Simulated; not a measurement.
**Run report: AlIn$_{5}$As$_{6}$, band-structure calculation**

System: AlIn$_{5}$As$_{6}$ (12 atoms in the cell).
Method: DFT PBE, scalar-relativistic, plane waves, PAW, no spin polarisation.

The structure was made by a generator, so it may or may not be a known phase. Figures and captions count atoms from 1; the log counts them from 0 in places.

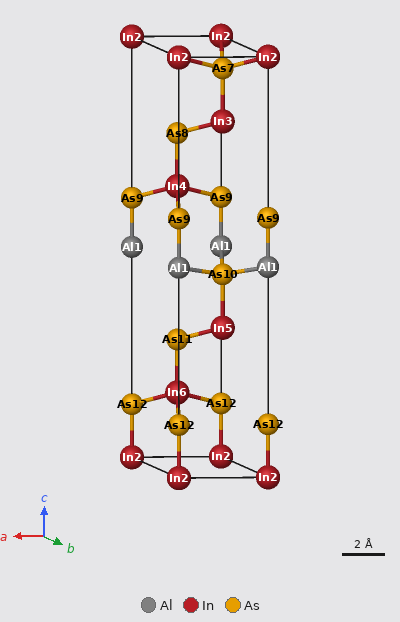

**Figure 1.** The structure (ball-and-stick view of the cell of the calculation, seen at an oblique angle; atoms are numbered from 1 in the order of the input). An atom can appear more than once, as a periodic image. Near neighbours in the periodic cell (some may lie outside the picture): Al has 4 As at 2.48 to 2.59 Å; In has 4 As at 2.66 to 2.69 Å; As has 4 In at 2.66 to 2.67 Å; As has 1 Al at 2.48 Å and 3 In at 2.66 Å; As has 3 Al at 2.59 Å and 1 In at 2.69 Å.

## Input file
```yaml
crystal:
  lattice:
    - [4.3186293096, 2.89e-08, 0.0]
    - [-2.1593146798, 3.7400426772, 0.0]
    - [0.0, 0.0, 21.1847737]
  atoms:
    - { symbol: Al, position: [0.0, 0.0, 0.500186] }
    - { symbol: In, position: [0.0, 0.0, 6.4e-05] }
    - { symbol: In, position: [0.3333333333, 0.6666666667, 0.830242] }
    - { symbol: In, position: [0.6666666667, 0.3333333333, 0.660647] }
    - { symbol: In, position: [0.3333333333, 0.6666666667, 0.339817] }
    - { symbol: In, position: [0.6666666667, 0.3333333333, 0.169879] }
    - { symbol: As, position: [0.3333333333, 0.6666666667, 0.956406] }
    - { symbol: As, position: [0.6666666667, 0.3333333333, 0.786683] }
    - { symbol: As, position: [0.0, 0.0, 0.61708] }
    - { symbol: As, position: [0.3333333333, 0.6666666667, 0.466777] }
    - { symbol: As, position: [0.6666666667, 0.3333333333, 0.295989] }
    - { symbol: As, position: [0.0, 0.0, 0.126229] }
basis:
  ecutwfc: 420
kpoints:
  mp_grid: { grid: [12, 12, 2] }
  band_path:
    path:
      - [[0.0, 0.0, 0.0], [0.5, 0.0, 0.0], [0.33333333, 0.33333333, 0.0], [0.0, 0.0, 0.0], [0.0, 0.0, 0.5], [0.5, 0.0, 0.5], [0.33333333, 0.33333333, 0.5], [0.0, 0.0, 0.5]]
      - [[0.5, 0.0, 0.5], [0.5, 0.0, 0.0]]
      - [[0.33333333, 0.33333333, 0.5], [0.33333333, 0.33333333, 0.0]]
    npoints: 10
hamiltonian:
  xc: pbe
scf:
  occupations: { method: gaussian, width: 0.1 }
  n_extra_bands: 30
output:
  forces: true
  stress: true
  eigenvalues: true
  populations: true
  dos: { projected: true, de: 0.02, nscf_kmesh: { grid: [15, 15, 3] } }
  bader: false
  write_density: true
  write_potential: true
  elf: true
  volumetric_format: npy
```

Launched with:
```bash
dft run input.yaml --threads 4 --pin off --max-ram 8192MiB --backend cpu --events-out ev --progress --plain --runs-dir out
```

## Log
```
scf.n_extra_bands = 30 over 79 filled bands (N_el = 158.0): the run solves 109 bands
Engine: dft, x86_64-unknown-linux-gnu
Pseudopotentials: kind: paw
Pseudopotential: Al, paw, valence charge 3, recommended cutoff 420 eV (normal), Al.paw
Pseudopotential: In, paw, valence charge 13, recommended cutoff 420 eV (normal), In.paw
Pseudopotential: As, paw, valence charge 15, recommended cutoff 420 eV (normal), As.paw
Functional definition: PBE
  parameter kappa = 0.804
  parameter beta = 0.06672455060314922
  exchange = pbe_x(kappa = kappa, mu = beta*pi^2/3)
  correlation = pbe_c(beta = beta)
Crystal: 12 atoms, lattice volume = 342.173 Å³
Basis set: ecut = 420 eV, 6713 PW (Γ), exchange–correlation on 60×60×288 points (8 copies of the dense FFT grid, shifted against one another)
Bands: 109, of which v1, the nominal top of the filled ones, is band 79 counted from 1 (78 counted from 0)
Symmetry: 6 space group operations
Space group: P3m1 (ITA 156), of the structure as read, at distance tolerance 7.0e-5 Å
k-points: 38 of 288 (time reversal used)
Non-local potential: Al, projectors of the file, l = 0: 2, l = 1: 2, l = 2: 1
Non-local potential: In, projectors of the file, l = 0: 2, l = 1: 2, l = 2: 2, l = 3: 2
Non-local potential: As, projectors of the file, l = 0: 2, l = 1: 2, l = 2: 3, l = 3: 1
PAW form: soft (Blöchl's): semilocal exchange-correlation on the pseudo side does not see the compensation charge
PAW one-centre angular grid: Al, 110 points (default); XC on 64 Gauss nodes
PAW one-centre angular grid: In, 590 points (default); XC on 64 Gauss nodes
PAW one-centre angular grid: As, 590 points (default); XC on 64 Gauss nodes
Initial density: superposition of atomic densities (neutral atoms: chi_scale 0, normalization atom), corrected by the library's trained network
Initial wavefunctions: pseudopotential atomic-orbital guess
Functional: x = pbe(κ = 0.804, μ = 0.2195149727645171), c = pbe(β = 0.06672455060314922)
SCF iter   1: F=—  HF=-57666.789057 eV  |F-HF|=—  |Δ(HF+E_count)|=         —  Δρ=2.53e-3  dr2=6.19e-2  ethr=1.77e-3  ⟨swp⟩=5.8  Hψ=16020  notcnv=0  defer=316
preconditioner: auto → LDOS  [insulator: Δε(μ)=0.572 eV  Ē_g=14.827 eV  σ=0.100 eV  W_gap=0.77  n_scr=82 (ndim 8)  ℏωp=19.9 eV  f_vac=0.101  D(μ)=0.17/eV (n_scr^D=2)  ε∞_Penn≈2.8  β→1.0]
SCF iter   2: F=—  HF=-57666.835483 eV  |F-HF|=—  |Δ(HF+E_count)|=   4.64e-2  Δρ=3.85e-3  dr2=3.39e-1  ethr=3.92e-5  ⟨swp⟩=2.0  Hψ=6917  notcnv=0  defer=873
SCF iter   3: F=—  HF=-57666.802377 eV  |F-HF|=—  |Δ(HF+E_count)|=   3.31e-2  Δρ=2.07e-3  dr2=2.82e-1  ethr=3.92e-5  ⟨swp⟩=2.4  Hψ=5862  notcnv=0  defer=871
SCF iter   4: F=—  HF=-57666.771394 eV  |F-HF|=—  |Δ(HF+E_count)|=   3.10e-2  Δρ=6.79e-4  dr2=1.84e-2  ethr=3.92e-5  ⟨swp⟩=1.2  Hψ=4783  notcnv=0  defer=418
SCF iter   5: F=—  HF=-57666.768592 eV  |F-HF|=—  |Δ(HF+E_count)|=   2.80e-3  Δρ=1.69e-4  dr2=1.24e-3  ethr=1.17e-5  ⟨swp⟩=2.0  Hψ=3838  notcnv=0  defer=418
SCF iter   6: F=—  HF=-57666.768489 eV  |F-HF|=—  |Δ(HF+E_count)|=   1.03e-4  Δρ=7.10e-5  dr2=6.73e-5  ethr=7.82e-7  ⟨swp⟩=2.0  Hψ=3700  notcnv=0  defer=418
SCF iter   7: F=—  HF=-57666.768265 eV  |F-HF|=—  |Δ(HF+E_count)|=   2.24e-4  Δρ=4.07e-5  dr2=3.67e-5  ethr=4.26e-8  ⟨swp⟩=2.0  Hψ=4108  notcnv=0  defer=418
SCF iter   8: F=—  HF=-57666.768263 eV  |F-HF|=—  |Δ(HF+E_count)|=   1.14e-6  Δρ=1.97e-5  dr2=2.11e-6  ethr=2.32e-8  ⟨swp⟩=1.9  Hψ=3801  notcnv=0  defer=419
SCF iter   9: F=—  HF=-57666.768265 eV  |F-HF|=—  |Δ(HF+E_count)|=   1.39e-6  Δρ=7.41e-6  dr2=1.27e-6  ethr=1.33e-9  ⟨swp⟩=2.0  Hψ=4416  notcnv=0  defer=419
SCF iter  10: F=-57666.768265 eV  HF=-57666.768265 eV  |F-HF|=1.76e-8  |Δ(HF+E_count)|=   4.21e-8  Δρ=1.87e-6  dr2=1.34e-8  ethr=6.33e-11  ⟨swp⟩=14.6  Hψ=31789  notcnv=0
SCF 1 converged in 10 iterations: F = -57666.768265 eV  dr2 = 1.34e-8
  greatest PAW one-centre occupation: 0.999 electrons in one spin orbital (limit 2), on the As atom at site 6 (counted from 0), in its partial waves of l = 2
```

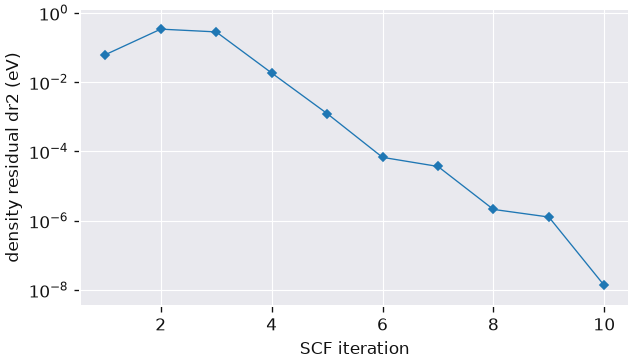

**Figure 2.** Convergence of the self-consistent field: density residual dr2 against the SCF iteration. The residual comes down, with one marked jump up, by a factor of about 5, at step 2.

```
NSCF: frozen V_eff on 93 k-points
NSCF: frozen V_eff on 73 k-points
SCF converged after 10 iterations
Free energy (F): -57666.768265 eV
Harris-Foulkes:  -57666.768265 eV  (|F-HF|=1.76e-8)
Internal energy: -57666.767406 eV  (E = F + TS)
E sigma→0 (E₀):  -57666.767835 eV
Entropy (-TS):   -0.000859 eV (-0.072 meV/atom)
Fermi energy:    6.993810 eV
--- Per-component energies (eV) ---
  E_band       = -1934.575819
  E_kinetic    = 1852.089022
  E_local      = -19759.456060  (includes V_loc(G=0)·N_el)
  E_nonlocal   = -2177.077966
  E_hartree    = 9639.762715
  E_xc         = -1587.825612
  E_vxc        = -996.212751  (∫ρ·V_xc dr)
  E_paw        = -32256.162720  (= ΣΔE_a)
  E_vpaw       = -133.442275  (= ΣTr[D̂ρ^β])
  E_aug_tail   = 0.000179  (compensation charges beyond the density's cutoff)
  E_ewald      = -13378.096962
  E_smearing   = -0.000859  (= −TS)
  E_closure    = 0.000000  (closes the sum)
  Σ components = -57666.768265   (vs F -57666.768265, Δ=0.00e0)
--- Forces (eV/Å), atoms counted from 1 ---
  atom   1  Al     0.00000000     0.00000000    -0.00115243
  atom   2  In     0.00000000     0.00000000    -0.00029381
  atom   3  In     0.00000000    -0.00000000    -0.00042609
  atom   4  In     0.00000000     0.00000000    -0.00082289
  atom   5  In     0.00000000     0.00000000    -0.00062875
  atom   6  In     0.00000000     0.00000000    -0.00043739
  atom   7  As    -0.00000000     0.00000000     0.00066238
  atom   8  As     0.00000000     0.00000000     0.00134124
  atom   9  As    -0.00000000     0.00000000     0.00188330
  atom  10  As    -0.00000000    -0.00000000    -0.00056263
  atom  11  As     0.00000000     0.00000000     0.00024497
  atom  12  As     0.00000000     0.00000000     0.00017864
  max |Σ_I F_I| component: 1.34e-5 eV/Å
--- Stress (GPa, compression-positive) ---
       -0.001550      -0.000000       0.000000
        0.000000      -0.001550       0.000000
        0.000000       0.000000       0.001931
  P = ⅓ Tr σ = -0.0004 GPa (-0.004 kbar)
--- Band table (eV; the first three rows and the last of 38) ---
  k-point 0: bands = ["-28.0279", "-28.0221", "-28.0221", "-28.0166", "-28.0166", "-27.9970", "-27.9938", "-27.9938", "-27.9871", "-27.9871", "-27.9809", "-27.9776", "-27.9776", "-27.9708", "-27.9708", "-27.9624", "-27.9590", "-27.9590", "-27.9523", "-27.9523", "-27.9384", "-27.9378", "-27.9378", "-27.9349", "-27.9349", "-27.9281", "-27.9281", "-27.9174", "-27.9167", "-27.9167", "-7.4472", "-7.4173", "-7.3918", "-7.3667", "-7.3667", "-7.3666", "-7.3503", "-7.3503", "-7.3343", "-7.3339", "-7.3339", "-7.3158", "-7.3158", "-7.2967", "-7.2967", "-7.2703", "-7.2703", "-7.2553", "-7.2553", "-7.2386", "-7.2386", "-7.2202", "-7.2202", "-7.2036", "-7.2036", "-4.6394", "-4.3976", "-4.3545", "-3.7736", "-3.7441", "-3.3404", "1.4053", "2.2674", "2.4224", "4.3091", "4.5477", "5.6904", "5.6904", "6.1699", "6.1699", "6.2701", "6.2701", "6.5741", "6.5741", "6.6531", "6.6958", "6.6958", "6.8036", "6.9406", "6.9406", "7.7540", "8.0128", "8.0831", "8.1259", "8.2472", "10.6308", "10.6308", "10.7661", "10.9823", "11.0505", "11.0505", "11.3108", "11.3108", "11.3528", "11.4288", "11.4288", "11.6842", "11.6842", "11.7108", "11.7108", "12.8042", "13.1468", "13.7261", "14.3576", "14.9983", "14.9983", "15.0649", "15.0983", "15.3956"]
  k-point 1: bands = ["-28.0279", "-28.0221", "-28.0221", "-28.0166", "-28.0166", "-27.9970", "-27.9938", "-27.9938", "-27.9871", "-27.9871", "-27.9809", "-27.9776", "-27.9776", "-27.9708", "-27.9708", "-27.9624", "-27.9590", "-27.9590", "-27.9523", "-27.9523", "-27.9384", "-27.9378", "-27.9378", "-27.9349", "-27.9349", "-27.9281", "-27.9281", "-27.9174", "-27.9167", "-27.9167", "-7.4472", "-7.4172", "-7.3920", "-7.3667", "-7.3667", "-7.3665", "-7.3503", "-7.3503", "-7.3343", "-7.3339", "-7.3339", "-7.3158", "-7.3158", "-7.2967", "-7.2967", "-7.2703", "-7.2703", "-7.2553", "-7.2553", "-7.2386", "-7.2386", "-7.2202", "-7.2202", "-7.2036", "-7.2036", "-4.6031", "-4.5338", "-4.1070", "-4.0776", "-3.4871", "-3.4417", "1.6067", "1.7156", "3.2067", "3.4082", "5.4739", "5.6908", "5.6908", "5.7440", "6.1439", "6.1439", "6.3483", "6.3483", "6.4629", "6.4629", "6.7892", "6.7892", "6.9056", "6.9056", "7.4990", "7.6959", "7.8801", "7.9998", "8.1312", "8.2661", "10.6507", "10.6507", "10.7061", "10.9018", "11.0225", "11.0225", "11.2378", "11.2378", "11.5819", "11.5819", "11.6179", "11.6179", "11.7078", "11.7078", "11.7835", "12.2020", "13.5640", "13.6443", "14.7016", "14.8096", "14.9818", "14.9818", "15.2547", "15.2932"]
  k-point 2: bands = ["-28.0279", "-28.0221", "-28.0221", "-28.0166", "-28.0166", "-27.9970", "-27.9938", "-27.9937", "-27.9871", "-27.9871", "-27.9809", "-27.9776", "-27.9775", "-27.9708", "-27.9708", "-27.9624", "-27.9590", "-27.9590", "-27.9523", "-27.9522", "-27.9384", "-27.9378", "-27.9377", "-27.9349", "-27.9349", "-27.9281", "-27.9281", "-27.9174", "-27.9167", "-27.9167", "-7.4505", "-7.4213", "-7.3967", "-7.3768", "-7.3641", "-7.3641", "-7.3508", "-7.3476", "-7.3376", "-7.3312", "-7.3284", "-7.3144", "-7.3130", "-7.2958", "-7.2938", "-7.2719", "-7.2702", "-7.2566", "-7.2551", "-7.2398", "-7.2383", "-7.2215", "-7.2200", "-7.2047", "-7.2033", "-4.5821", "-4.3423", "-4.2998", "-3.7259", "-3.6995", "-3.3014", "1.4332", "2.2639", "2.4222", "4.1767", "4.4066", "5.2626", "5.5913", "5.6330", "5.7446", "5.8813", "6.0263", "6.1442", "6.2411", "6.3805", "6.4158", "6.7079", "6.7576", "6.8395", "7.6657", "8.2047", "8.4899", "8.5252", "8.6021", "8.6455", "10.3633", "10.6482", "10.7678", "10.8751", "10.9233", "11.0686", "11.1418", "11.3715", "11.4175", "11.5875", "11.6384", "11.7101", "11.8075", "11.8415", "12.0201", "12.6316", "12.9753", "13.8689", "14.4146", "14.6831", "14.7234", "15.0709", "15.2860", "15.3791"]
  k-point 37: bands = ["-28.0276", "-28.0221", "-28.0221", "-28.0164", "-28.0163", "-27.9968", "-27.9938", "-27.9937", "-27.9869", "-27.9869", "-27.9806", "-27.9776", "-27.9775", "-27.9707", "-27.9706", "-27.9622", "-27.9591", "-27.9590", "-27.9521", "-27.9520", "-27.9382", "-27.9376", "-27.9375", "-27.9350", "-27.9349", "-27.9280", "-27.9279", "-27.9172", "-27.9168", "-27.9167", "-7.4935", "-7.4764", "-7.4712", "-7.4583", "-7.4400", "-7.3366", "-7.3237", "-7.3236", "-7.3071", "-7.3068", "-7.2942", "-7.2901", "-7.2818", "-7.2771", "-7.2738", "-7.2721", "-7.2704", "-7.2608", "-7.2568", "-7.2439", "-7.2402", "-7.2259", "-7.2220", "-7.2080", "-7.2047", "-3.2194", "-3.0455", "-2.9197", "-2.9017", "-2.8832", "-2.8623", "1.5080", "1.5421", "1.5615", "1.5788", "1.5828", "1.7489", "3.6578", "3.8268", "3.9069", "3.9347", "3.9576", "3.9690", "5.0554", "5.1421", "5.1510", "5.1764", "5.1812", "5.2942", "9.3985", "9.4784", "9.5111", "9.5411", "9.5579", "9.8900", "11.4881", "11.5624", "11.5900", "11.6422", "11.7603", "11.8307", "12.2711", "12.4361", "12.6307", "12.6714", "12.7058", "12.7328", "13.1807", "13.6846", "14.1336", "14.1466", "14.1748", "14.1749", "14.2884", "14.4710", "14.4924", "14.5024", "14.5558", "14.7361"]
--- Löwdin populations: 12 sites ---
  site symbol       q [e]
     0     Al      2.6227
     1     In     12.7137
     2     In     12.7134
     3     In     12.7109
     4     In     12.7252
     5     In     12.7127
     6     As     15.2504
     7     As     15.2487
     8     As     15.2706
     9     As     15.2989
    10     As     15.2520
    11     As     15.2506
  spilling = 0.001456 (of n_electrons = 158.000000)
```

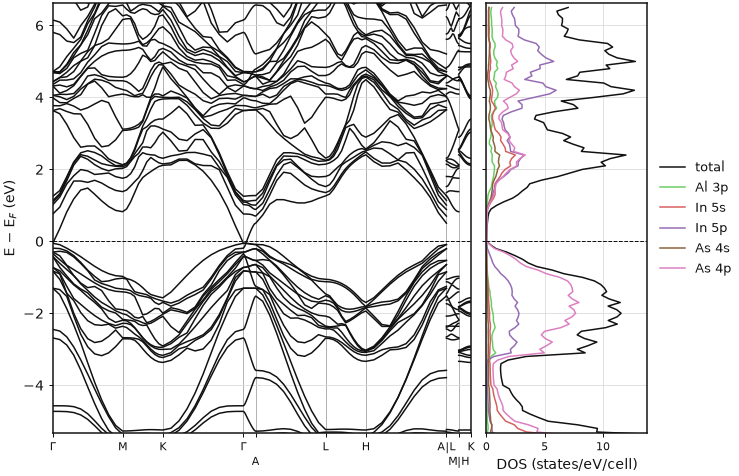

**Figure 3.** Band structure along Γ–M–K–Γ–A–L–H–A|L–M|H–K and density of states (projected on Löwdin-orthogonalised atomic shells), with energies from the Fermi level. Few states lie at the Fermi level: a semimetal, or a gap closed by the functional.

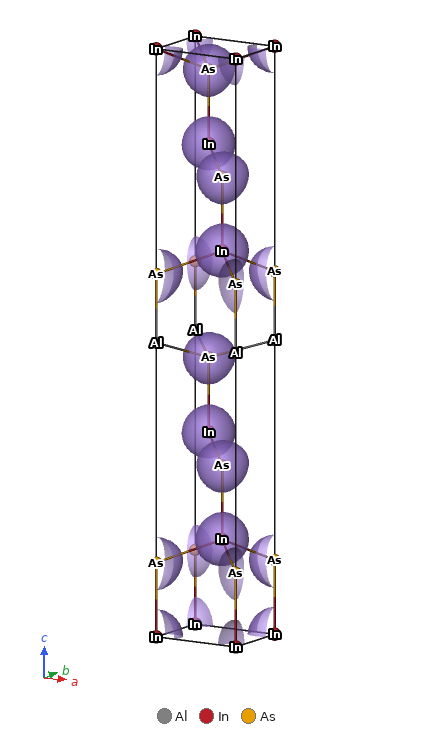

**Figure 4.** Isosurface of the valence electron density at 0.6 e/Å³ (purple), seen slightly off an axis. Sticks mark near contacts. The outline is the cell set on symmetry axes. At this value the density breaks into separate islands; it holds about 75 % of the electrons treated as valence (semicore included). It is pinched off along the Al–As (2.48 Å), In–As (2.66 Å) and Al–As (2.59 Å) contacts. On the grid the lowest density along these lines, outside the cores, is 0.34 e/Å³ (Al–As, 2.48 Å), 0.39 e/Å³ (In–As, 2.66 Å) and 0.29 e/Å³ (Al–As, 2.59 Å). The fields are those of the smooth PAW valence density.

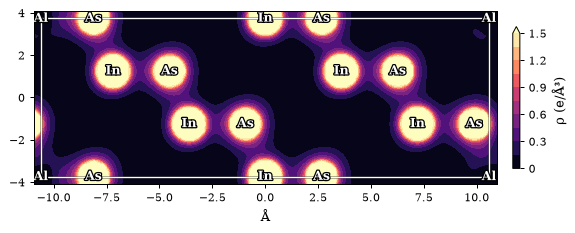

**Figure 5.** Valence pseudo-density on the (110) plane of the conventional cell. Atoms in the plane: Al, In and As. Al–As (2.48 Å): the density is about 0.47 e/Å³ at the midpoint. In–As (2.66 Å): the density is about 0.39 e/Å³ at the midpoint. Al–As (2.59 Å): ρ is about 0.39 e/Å³ halfway. Away from the nuclei the density in this plane falls to 0.01 e/Å³ at its lowest.

## Key numbers

```json
{"quantity": "outcome", "value": "converged"}
{"quantity": "space group (tolerance 0.01 Å)", "value": "P3m1 (156)"}
{"quantity": "electrons treated", "value": "158"}
{"quantity": "free energy", "value": "−57666.7683 eV"}
{"quantity": "Fermi energy", "value": "6.994 eV"}
{"quantity": "gap on the k-point mesh", "value": "none (metallic)"}
{"quantity": "pressure", "value": "0.00 GPa"}
{"quantity": "largest force (length of the vector)", "value": "0.002 eV/Å"}
{"quantity": "hardware", "value": "4 threads of Intel Xeon (Granite Rapids), 32 GiB of memory available, shared host"}
{"quantity": "wall time", "value": "86 s (CPU time 5.7 min)"}
{"quantity": "peak memory", "value": "2.7 GiB"}
```
